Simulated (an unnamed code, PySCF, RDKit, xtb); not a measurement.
# Which structure has the formula CH6AlFOSi?

Given the formula CH6AlFOSi and nothing else, which arrangement of the atoms is the most stable in the gas at 298.15 K, and what are its properties?

The funnel: GFN2-xTB relaxations, single points with a density functional, relaxations at PBE0-D3(BJ)/def2-SVP, harmonic vibrations, and a last energy at a higher level. All values are calculated.

7 further runs of the same task are left out: 7 set aside as unsound or not needed.

### 1 Candidates

All bonding patterns within simple valence rules are listed by program: one Lewis structure each, at most two rings and one unusual centre or charged pair. O–O, O–halogen and N–halogen bonds and N–N–N chains are not drawn. That gives 44 candidates.

c015 [CH3][Al]([F])[SiH2]O; c042 F[SiH2]C[O][AlH2]; c086 C[SiH2][Al]([OH])[F]; c159 [CH3][Al]([F])[O][SiH3]; c170 [OH][Al]([F])[CH2][SiH3]; c184 O[Si@H](F)[CH2][AlH2]; c200 [OH][AlH][CH2][SiH2]F; c206 [OH][Al]([SiH3])[CH2]F; c207 O[C@H]([AlH2])[SiH2]F; c229 FCO[SiH2][AlH2]; c245 O[SiH2][AlH][CH2]F; c264 OC[SiH2][AlH][F]; c278 O[Si@H]([AlH2])CF; c291 O[C@H]([SiH3])[AlH][F]; c303 O[C@H](F)[AlH][SiH3]; c305 CO[Si@H](F)[AlH2]; c355 C[O][AlH][SiH2]F; c394 F[SiH2]O[CH2][AlH2]; c428 [CH3][Al]([OH])[SiH2]F; c437 O[CH2][AlH][SiH2]F; c479 [F][AlH][CH2]O[SiH3]; c515 C[SiH2][O][AlH][F]; c536 C[Si@H](F)[AlH][OH]; c549 F[CH2][AlH][O][SiH3]; c607 CO[SiH2][AlH][F]; c619 O[C@H](F)[SiH2][AlH2]; c663 FC[O][AlH][SiH3]; c676 C[Si@H](F)[O][AlH2]; c721 C[O][Al]([F])[SiH3]; c725 [F][AlH][O]C[SiH3]; c732 O[C@](F)([AlH2])[SiH3]; c738 FC[SiH2][O][AlH2]; c747 F[C@H]([SiH3])[O][AlH2]; c769 C[Si@H](O)[AlH][F]; c801 F[C@H]([AlH2])O[SiH3]; c819 [CH3][AlH][Si@H](O)F; c831 [OH][AlH][SiH2]CF; c876 [OH][AlH][C@H](F)[SiH3]; c884 O[CH2][Al]([F])[SiH3]; c898 [CH3][AlH][O][SiH2]F; and 4 more.

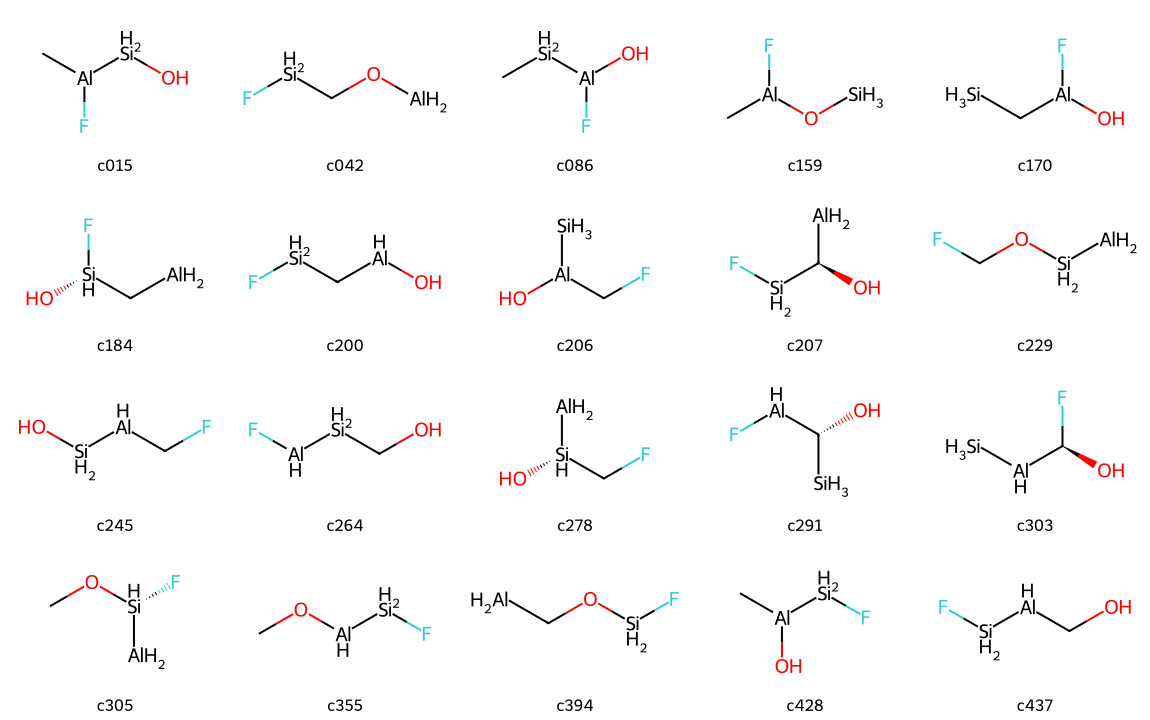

Structural formulas of the candidates (the first 20).

Candidates are built by distance geometry, with a force field where one applies, in up to four conformers (letters a to d). 10 starts with atoms placed at random are added, to find patterns that the rules miss.

### 2 Search with GFN2-xTB

All 106 starts are relaxed the same way. One of them, c607b (enumerated, embedded by distance geometry and UFF), in full:

File start.xyz:

```xyz
11
c607b
C      0.265556     0.696338     1.057267
Al     1.981751    -1.183129    -1.834021
F      2.629326    -0.012619    -3.048907
O      0.695516    -0.582026     1.205196
Si     2.249122    -0.742365     0.459597
H      0.136828     0.952381    -0.079077
H      0.912830     1.471735     1.536193
H     -0.775892     0.791975     1.535520
H      2.970443    -1.886747     1.023247
H      3.057104     0.464427     0.640457
H      1.110536    -2.486543    -2.305784
```

Run with:

```
$ xtb start.xyz --gfn 2 --opt
```

Log (excerpt; [...] marks lines left out):

```text
* xtb version 6.7.1
[...]
          :  # basis functions                  38          :
[...]
          :  # electrons                        30          :
[...]
          :  Hamiltonian                  GFN2-xTB          :
[...]
          :  net charge                          0          :
          :  unpaired electrons                  0          :
[...]
   *** convergence criteria satisfied after 14 iterations ***
[...]
   *** GEOMETRY OPTIMIZATION CONVERGED AFTER 20 ITERATIONS ***
[...]
   *** convergence criteria satisfied after 3 iterations ***
[...]
         ::                     SUMMARY                     ::
         :::::::::::::::::::::::::::::::::::::::::::::::::::::
         :: total energy             -16.924993284658 Eh    ::
         :: gradient norm              0.000313765535 Eh/a0 ::
         :: HOMO-LUMO gap              3.705883647610 eV    ::
         ::.................................................::
         :: SCC energy               -17.035193084578 Eh    ::
         :: -> isotropic ES            0.064525290683 Eh    ::
         :: -> anisotropic ES          0.001872246597 Eh    ::
         :: -> anisotropic XC         -0.006243175466 Eh    ::
         :: -> dispersion             -0.006233410744 Eh    ::
         :: repulsion energy           0.110199799920 Eh    ::
         :: add. restraining           0.000000000000 Eh    ::
         :: total charge               0.000000000000 e     ::
         :::::::::::::::::::::::::::::::::::::::::::::::::::::
[...]
        15        2.0000           -0.3693541             -10.0506 (HOMO)
        16                         -0.2331654              -6.3448 (LUMO)
[...]
          | TOTAL ENERGY              -16.924993284658 Eh   |
          | GRADIENT NORM               0.000313765535 Eh/α |
          | HOMO-LUMO GAP               3.705883647610 eV   |
           -------------------------------------------------
[...]
```

### 3 What the search left

105 of the 106 relaxations converged; 24 ended on a minimum already found. 81 distinct structures remain, the lowest 22 here:

```
label             start                 SMILES after     spin  energy (kcal/mol)           note
c515a             drawn           C[SiH2][O][AlH][F]  singlet                0.0               
c159a             drawn      [CH3][Al]([F])[O][SiH3]  singlet                8.5               
c676b             drawn          C[Si@H](F)[O][AlH2]  singlet               14.2               
c676a             drawn          C[Si@H](F)[O][AlH2]  singlet               14.5               
c898a             drawn         [CH3][AlH][O][SiH2]F  singlet               18.0               
c898b             drawn         [CH3][AlH][O][SiH2]F  singlet               18.0               
c921a             drawn  [F][AlH]1[CH2][SiH2][OH]1 ‡  singlet               36.7  bonds changed
c086a             drawn         C[SiH2][Al]([OH])[F]  singlet               39.3               
c725b             drawn           [F][AlH][O]C[SiH3]  singlet               40.0               
c725a             drawn           [F][AlH][O]C[SiH3]  singlet               40.4               
 c310            random   [CH3][SiH][AlH]([OH])[F] ‡  singlet               40.7               
c769a             drawn   [CH3][SiH][AlH]([OH])[F] ‡  singlet               40.8  bonds changed
c479a  drawn and random   [F][AlH]1[CH2][O]1[SiH3] ‡  singlet               42.8  bonds changed
c721a             drawn          C[O][Al]([F])[SiH3]  singlet               43.0               
c170c             drawn     [OH][Al]([F])[CH2][SiH3]  singlet               46.2               
c170a             drawn     [OH][Al]([F])[CH2][SiH3]  singlet               46.3               
c200a             drawn  [OH][AlH]1[CH2][SiH2][F]1 ‡  singlet               51.4  bonds changed
c042a             drawn            F[SiH2]C[O][AlH2]  singlet               51.6               
c042b             drawn            F[SiH2]C[O][AlH2]  singlet               52.1               
c042c             drawn            F[SiH2]C[O][AlH2]  singlet               52.1               
c479c             drawn         [F][AlH][CH2]O[SiH3]  singlet               52.3               
c479b             drawn         [F][AlH][CH2]O[SiH3]  singlet               52.8
```

‡ marks the bonded skeleton alone, with all bonds drawn single: no Lewis structure was assigned that passes a check against the bond lengths.

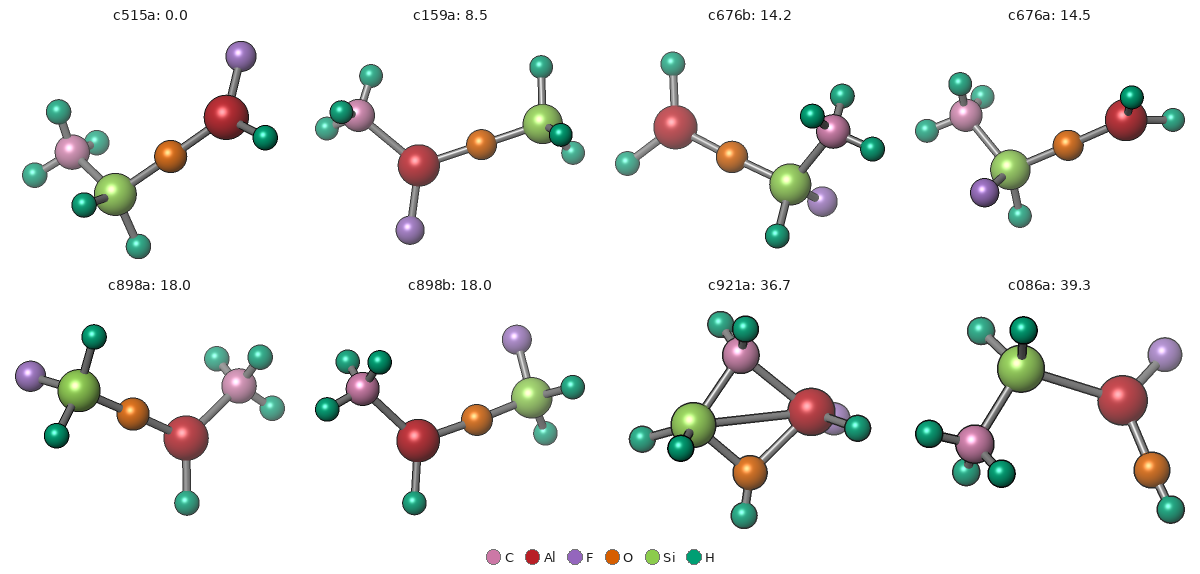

The 8 lowest minima that did not fall apart, with their GFN2-xTB energies in kcal/mol.

### 4 Second filter: single points

A choice of the minima (the low ones first, few conformers of a pattern, up to a cap) and the lowest that fell apart get a single point at r2SCAN-D4/def2-SVP on the tight-binding geometry, and one at HF/STO-3G for comparison. The lowest singlets are also tried as triplets at the same geometry (label ending in t). The first, c515a:

File input.yaml:

```yaml
crystal:
  periodic: [false, false, false]
  atoms:
    - symbol: C
      position_ang: [0.150681, -1.120449, -0.173842]
    - symbol: Al
      position_ang: [1.951673, 2.609624, 0.933249]
    - symbol: F
      position_ang: [0.643440, 3.570931, 0.646412]
    - symbol: O
      position_ang: [1.948550, 0.974220, 0.640108]
    - symbol: Si
      position_ang: [1.914190, -0.642830, 0.333434]
    - symbol: H
      position_ang: [0.075311, -2.185667, -0.368341]
    - symbol: H
      position_ang: [-0.158119, -0.596477, -1.074551]
    - symbol: H
      position_ang: [-0.566747, -0.874555, 0.605506]
    - symbol: H
      position_ang: [2.881738, -0.855895, -0.747434]
    - symbol: H
      position_ang: [2.326696, -1.283647, 1.585876]
    - symbol: H
      position_ang: [3.186648, 3.252458, 1.480758]
basis:
  gaussian:
    orbitals: def2-SVP
hamiltonian:
  xc: {name: r2SCAN}
  dispersion: d4
scf:
  lower_state_search: off
```

Run with:

```
$ dft run input.yaml --threads 2 --pin off --max-ram 4350MiB --events-out events.jsonl --progress --plain --runs-dir runs
```

Log (excerpt; [...] marks lines left out):

```text
Warning: RAYON_NUM_THREADS=2 ignored (pool sized by the plan → 2); use --threads N
Functional definition: r2SCAN
  name "r2SCAN"
[...]
1186 factors; their error is unknown
[...]
mean field -20364.51433955 eV, -748.3820984150 hartree, gradient 1.5e-6 eV, S^2 0.000000; 0 other end points of the search recorded, 0 dependent functions left out
reference -20364.51435310 eV, -748.3820989129 hartree; 28, 28 occupied and 80, 80 virtual orbitals, 1186 factors
Total energy: -20364.56768119 eV, -748.3840586842 hartree
Checks for a lower state left out: stability, starts, cluster_reference, orbital_swaps, neighbouring_geometries, increment
```

It took 2.3 s on 2 threads of Arm Neoverse V1, shared host.

Relative energies in kcal/mol, each column from its lowest structure that stays in one piece:

```
 label                       SMILES     spin  GFN2-xTB  HF/STO-3G  r2SCAN-D4/def2-SVP
 c159a      [CH3][Al]([F])[O][SiH3]  singlet       8.5        0.0                 0.0
 c515a           C[SiH2][O][AlH][F]  singlet       0.0        1.8                 1.0
 c676a          C[Si@H](F)[O][AlH2]  singlet      14.5       14.4                 9.9
 c676b          C[Si@H](F)[O][AlH2]  singlet      14.2       14.5                10.0
 c898b         [CH3][AlH][O][SiH2]F  singlet      18.0       15.2                11.9
 c898a         [CH3][AlH][O][SiH2]F  singlet      18.0       15.0                12.0
 c921a  [F][AlH]1[CH2][SiH2][OH]1 ‡  singlet      36.7        2.3                20.1
 c086a         C[SiH2][Al]([OH])[F]  singlet      39.3       31.3                25.2
  c717     [CH3][O][Al].[F][SiH3] ‡  singlet      79.5       94.2                85.3
c676at          C[Si@H](F)[O][AlH2]  triplet         –          –               126.7
c159at      [CH3][Al]([F])[O][SiH3]  triplet         –          –               145.4
c515at           C[SiH2][O][AlH][F]  triplet         –          –               150.2
```

‡ marks the bonded skeleton alone, with all bonds drawn single: no Lewis structure was assigned that passes a check against the bond lengths.

### 5 Patterns that tight binding lost

Some ordinary bonding patterns rearranged or fell apart under GFN2-xTB. Their starts are relaxed at r2SCAN-D4/def2-SVP instead (label ending in r). The first, c206ar:

File input.yaml:

```yaml
crystal:
  periodic: [false, false, false]
  atoms:
    - symbol: C
      position_ang: [0.169221, -0.041100, 0.201446]
    - symbol: Al
      position_ang: [1.826273, -0.708152, 1.056032]
    - symbol: F
      position_ang: [0.025363, -0.667122, -1.047574]
    - symbol: O
      position_ang: [1.779497, -1.540606, 2.674060]
    - symbol: Si
      position_ang: [3.924472, -0.391612, 0.004327]
    - symbol: H
      position_ang: [1.691243, -2.477567, 2.452190]
    - symbol: H
      position_ang: [4.157819, 1.055014, -0.208406]
    - symbol: H
      position_ang: [3.881049, -1.040859, -1.338287]
    - symbol: H
      position_ang: [4.958466, -0.922664, 0.799867]
    - symbol: H
      position_ang: [0.217601, 1.009665, 0.054309]
    - symbol: H
      position_ang: [-0.684974, -0.280104, 0.868663]
basis:
  gaussian:
    orbitals: def2-SVP
hamiltonian:
  xc: r2scan
  dispersion: d4
scf:
  lower_state_search: "off"
relax:
  f_tol: 0.01
```

Run with:

```
$ dft run input.yaml --threads 2 --pin off --max-ram 4350MiB --events-out events.jsonl --progress --plain --runs-dir runs
```

Log (excerpt; [...] marks lines left out):

```text
Warning: RAYON_NUM_THREADS=2 ignored (pool sized by the plan → 2); use --threads N
[...]
Functional definition: r2SCAN
  name "r2SCAN"
[...]
1186 factors; their error is unknown
[...]
mean field -20359.96850458 eV, -748.2150420611 hartree, gradient 4.6e-6 eV, S^2 0.000000; 0 other end points of the search recorded, 0 dependent functions left out
[...]
reference -20359.96851657 eV, -748.2150425015 hartree; 28, 28 occupied and 80, 80 virtual orbitals, 1186 factors
[...]
Atom 7 at     3.821746    -1.252657    -1.448133 Å, force     0.001252     0.004909     0.007329 eV/Å
Atom 8 at     5.037785    -1.153378     0.638971 Å, force    -0.004429     0.003105    -0.006333 eV/Å
Atom 9 at    -0.385517     0.723411     0.813520 Å, force    -0.001085     0.001430     0.000671 eV/Å
Atom 10 at    -0.653637    -0.819015    -0.000958 Å, force    -0.000339     0.001428     0.000889 eV/Å
Dipole moment:     0.034383    -0.229431     0.425543 e Å
Checks for a lower state left out: stability, starts, cluster_reference, orbital_swaps, neighbouring_geometries, increment
```

Wall time 1.7 min (2 threads of Arm Neoverse V1, shared host).

Energies at r2SCAN-D4/def2-SVP after that relaxation, from the lowest structure of the screen (which was not relaxed at this level):

| label | SMILES | spin | energy (kcal/mol) |
| --- | --- | --- | --- |
| c206ar | [OH][Al]([SiH3])[CH2]F | singlet | 91.3 |
| c207ar | [OH][CH]1[AlH2][F][SiH2]1 ‡ | singlet | 92.7 |
| c245ar | O[SiH2][AlH][CH2]F | singlet | 109.4 |

‡ marks the bonded skeleton alone, with all bonds drawn single: no Lewis structure was assigned that passes a check against the bond lengths.

[end of part 1 of 3]
